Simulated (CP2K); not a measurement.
# PBE/DZVP-MOLOPT-SR-GTH (core potential) run of KCl (SMILES [Cl][K])

What is the vertical ionisation energy of KCl at PBE/DZVP-MOLOPT-SR-GTH (core potential)? 

The calculation is run with CP2K 2026.2.

## 1. Starting point

The species is KCl (2 atoms), meant as a singlet with charge 0. SMILES: `[Cl][K]`. Geometry: relaxed at PBE0-D4/def2-TZVP.

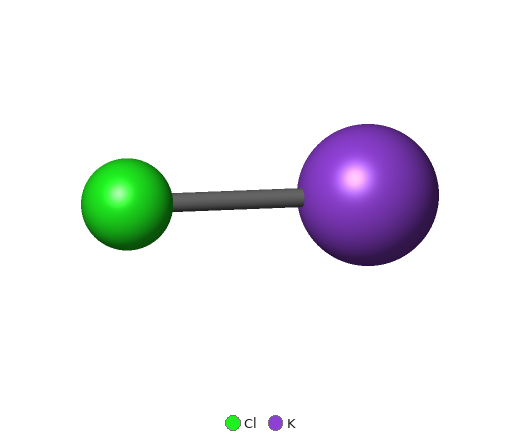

Viewed from a chosen angle; chlorine green, potassium purple.

## 2. A single-point energy at PBE/DZVP-MOLOPT-SR-GTH (core potential)

Input file gas.inp:

```
&GLOBAL
    PROJECT_NAME gas
    RUN_TYPE ENERGY
    PRINT_LEVEL MEDIUM
&END

&FORCE_EVAL
    METHOD QUICKSTEP
    &DFT
        BASIS_SET_FILE_NAME BASIS_MOLOPT
        POTENTIAL_FILE_NAME GTH_POTENTIALS
        &QS
            METHOD GPW
            EPS_DEFAULT 1.0E-10
        &END
        # plane-wave cutoff in Ry
        &MGRID
            CUTOFF 400
            REL_CUTOFF 50
            NGRIDS 4
        &END
        &POISSON
            PERIODIC NONE
            POISSON_SOLVER MULTIPOLE
        &END
        # self-consistent field
        &SCF
            SCF_GUESS ATOMIC
            EPS_SCF 1.0E-06
            MAX_SCF 150
            ADDED_MOS 10
            &DIAGONALIZATION
                ALGORITHM STANDARD
            &END
            &MIXING
                METHOD DIRECT_P_MIXING
                ALPHA 0.4
            &END
        &END
        &XC
            &XC_FUNCTIONAL PBE
            &END
        &END
        # extra output
        &PRINT
            &MOMENTS
                PERIODIC F
                REFERENCE COM
                MAX_MOMENT 1
            &END
            &MO ON
                ENERGIES T
                OCCUPATION_NUMBERS T
                NDIGITS 6
                &EACH
                    QS_SCF 0
                &END
                ADD_LAST NUMERIC
            &END
            &HIRSHFELD OFF
            &END
        &END
    &END
    # structure
    &SUBSYS
        # box in angstrom
        &CELL
            ABC 11.7 10.2 10.6
            PERIODIC NONE
        &END
        &COORD
            UNIT bohr
            Cl     2.1591066    -0.7663973     1.0880098
            K     -2.1591066     0.7663973    -1.0880098
        &END
        &TOPOLOGY
            &CENTER_COORDINATES
            &END
        &END
        &KIND Cl
            BASIS_SET DZVP-MOLOPT-SR-GTH-q7
            POTENTIAL GTH-PBE-q7
        &END
        &KIND K
            BASIS_SET DZVP-MOLOPT-SR-GTH-q9
            POTENTIAL GTH-PBE-q9
        &END
    &END
&END
```

Started as:

```bash
$ OMP_NUM_THREADS=1 cp2k.psmp -i gas.inp -o gas.out
```

The log of the run (excerpt; [...] marks lines left out):

```text
CP2K| version string:                                       CP2K version 2026.2
[...]
 GLOBAL| Method name                                                        CP2K
[...]
 GLOBAL| Run type                                                         ENERGY
[...]
 DFT| Spin restricted Kohn-Sham (RKS) calculation                            RKS
 DFT| Multiplicity                                                             1
[...]
 DFT| Charge                                                                   0
[...]
 FUNCTIONAL| PBE:
 QS| Method:                                                                 GPW
[...]
 QS| Density cutoff [a.u.]:                                                200.0
[...]
 QS| Relative density cutoff [a.u.]:                                        25.0
[...]
                             - Atoms:                                          2
[...]
                             - Spherical basis functions:                     27
[...]
 Number of electrons:                                                         16
[...]
     1 P_Mix/Diag. 0.40E+00    1.6     0.98592416       -43.1793741463 -4.32E+01
[...]
    13 DIIS/Diag.  0.24E-06    1.7     0.00000028       -43.2941000321 -7.60E-13
  *** SCF run converged in    13 steps ***
[...]
  Overlap energy of the core charge distribution:               0.00000000000000
  Self energy of the core charge distribution:                -90.83796313157626
  Core Hamiltonian energy:                                     21.28537276269518
  Hartree energy:                                              33.55840808508262
  Exchange-correlation energy:                                 -7.29991774830955
  Total energy:                                               -43.29410003210802
[...]
                     Mulliken Population Analysis
 #  Atom  Element  Kind  Atomic population                           Net charge
       1     Cl       1          7.620627                             -0.620627
       2     K        2          8.379373                              0.620627
 # Total charge                             16.000000                 -0.000000
[...]
  Dipole moment [Debye]
    X= -0.8020181E+01 Y=  0.2863086E+01 Z= -0.4056833E+01  Total=      9.4328394
 ENERGY| Total FORCE_EVAL ( QS ) energy [hartree]            -43.294100032108020
[...]
```

Wall time 23 s (1 thread of Arm Neoverse V1, shared host); peak memory 0.92 GiB.

## 3. The doublet cation at the same level

Input file run.inp:

```
&GLOBAL
   PROJECT run
   RUN_TYPE ENERGY
   PRINT_LEVEL MEDIUM
&END GLOBAL

&FORCE_EVAL
   METHOD QUICKSTEP
   &DFT
      BASIS_SET_FILE_NAME BASIS_MOLOPT
      POTENTIAL_FILE_NAME GTH_POTENTIALS
      CHARGE 1
      MULTIPLICITY 2
      SPIN_POLARIZED T
      &QS
         METHOD GPW
         EPS_DEFAULT 1.0E-10
      &END QS
      &MGRID
         CUTOFF 400
         REL_CUTOFF 50
         NGRIDS 4
      &END MGRID
      &POISSON
         PERIODIC NONE
         POISSON_SOLVER MULTIPOLE
      &END POISSON
      &SCF
         SCF_GUESS ATOMIC
         EPS_SCF 1.0E-06
         MAX_SCF 50
         &OT
            MINIMIZER DIIS
            PRECONDITIONER FULL_ALL
         &END OT
         &OUTER_SCF
            EPS_SCF 1.0E-06
            MAX_SCF 5
         &END OUTER_SCF
      &END SCF
      &XC
         &XC_FUNCTIONAL PBE
         &END XC_FUNCTIONAL
      &END XC
      &PRINT
         &MOMENTS
            PERIODIC F
            REFERENCE COM
            MAX_MOMENT 1
         &END MOMENTS
         &MO_CUBES
            NLUMO 1
            NHOMO -1
            WRITE_CUBE F
         &END MO_CUBES
         &HIRSHFELD OFF
         &END HIRSHFELD
      &END PRINT
   &END DFT
   &SUBSYS
      &CELL
         ABC 11.7 10.2 10.6
         PERIODIC NONE
      &END CELL
      &COORD
         Cl     1.142550    -0.405560     0.575750
         K     -1.142550     0.405560    -0.575750
      &END COORD
      &TOPOLOGY
         &CENTER_COORDINATES
         &END CENTER_COORDINATES
      &END TOPOLOGY
      &KIND Cl
         BASIS_SET DZVP-MOLOPT-SR-GTH-q7
         POTENTIAL GTH-PBE-q7
      &END KIND
      &KIND K
         BASIS_SET DZVP-MOLOPT-SR-GTH-q9
         POTENTIAL GTH-PBE-q9
      &END KIND
   &END SUBSYS
&END FORCE_EVAL
```

Started as:

```bash
$ OMP_NUM_THREADS=1 cp2k.psmp -i run.inp > run.out 2>&1
```

The log of the run (excerpt; [...] marks lines left out):

```text
CP2K| version string:                                       CP2K version 2026.2
[...]
 GLOBAL| Method name                                                        CP2K
[...]
 GLOBAL| Run type                                                         ENERGY
[...]
 DFT| Spin unrestricted (spin-polarized) Kohn-Sham calculation               UKS
 DFT| Multiplicity                                                             2
[...]
 DFT| Charge                                                                   1
[...]
 FUNCTIONAL| PBE:
 QS| Method:                                                                 GPW
[...]
 QS| Density cutoff [a.u.]:                                                200.0
[...]
 QS| Relative density cutoff [a.u.]:                                        25.0
[...]
                             - Atoms:                                          2
[...]
                             - Spherical basis functions:                     27
[...]
 Number of electrons:                                                          8
[...]
     1 OT DIIS     0.15E+00    2.5     0.17082801       -41.1267977007 -4.11E+01
[...]
    44 OT DIIS     0.15E+00    2.8     0.00000095       -42.9747944570 -3.59E-10
  *** SCF run converged in    44 steps ***
[...]
  Overlap energy of the core charge distribution:               0.00000000000000
  Self energy of the core charge distribution:                -90.83796313157626
  Core Hamiltonian energy:                                     21.04428499350411
  Hartree energy:                                              33.84055381635667
  Exchange-correlation energy:                                 -7.02167013530984
  Total energy:                                               -42.97479445702533
[...]
                     Mulliken Population Analysis
 #  Atom  Element  Kind  Atomic population (alpha,beta) Net charge  Spin moment
       1     Cl       1         3.947499     2.948026     0.104476     0.999473
       2     K        2         4.052501     4.051974     0.895524     0.000527
 # Total charge and spin        8.000000     7.000000     1.000000     1.000000
[...]
  Dipole moment [Debye]
    X= -0.4194720E+01 Y=  0.1494375E+01 Z= -0.2117299E+01  Total=      4.9306983
[...]
 HOMO - LUMO gap [eV] :    0.400505
 ENERGY| Total FORCE_EVAL ( QS ) energy [hartree]            -42.974794457025325
[...]
```

Wall time 2.1 min (1 thread of Arm Neoverse V1, shared host); peak memory 1.2 GiB.

## 4. Summary of results

Level: PBE/DZVP-MOLOPT-SR-GTH (core potential).

```
                                          quantity         value
                         singlet KCl: total energy  -43.29410 Eh
                        singlet KCl: dipole moment        9.43 D
                          singlet KCl: HOMO energy      -4.59 eV
                          singlet KCl: LUMO energy      -1.67 eV
                        singlet KCl: HOMO–LUMO gap       2.91 eV
                      doublet cation: total energy  -42.97479 Eh
doublet cation: HOMO energy (highest over α and β)     -13.25 eV
 doublet cation: LUMO energy (lowest over α and β)     -12.85 eV
                              doublet cation: ⟨S²⟩         0.753
vertical ionisation energy (to the doublet cation)      8.689 eV
```

In words: Removing an electron at fixed nuclei costs 8.69 eV (838 kJ/mol). The negative HOMO energy of the first species, 4.59 eV, lies 4.10 eV below that difference.
